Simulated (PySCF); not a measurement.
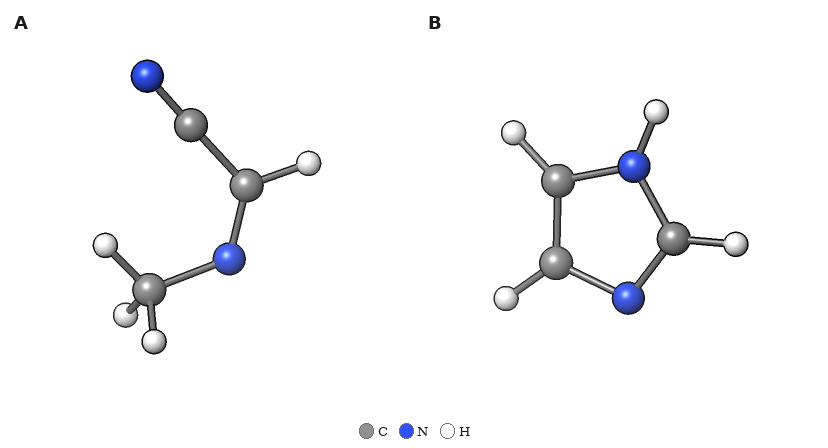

2 stationary structures of one formula. Geometries: PBE0-D3(BJ)/def2-SVP. Electronic energies: PBE0-D3(BJ)/def2-SVP (PySCF 2.14.0), without zero-point energy. No frequency run is at hand to confirm each as a minimum.

### Are they conformers, stereoisomers or constitutional isomers?

They are constitutional isomers of C3H4N2: A `C/N=C\C#N`, B `c1c[nH]cn1`.

### Which structure is the most stable?

B is lowest; A lies 149.1 kJ/mol above it.

Run times: of two timed runs behind this (PBE0-D3(BJ)/def2-SVP geometry optimisation; inputs of 9 atoms), the shorter needed 6.6 s of wall time and the longer 9.8 s, on one thread (processor not recorded).
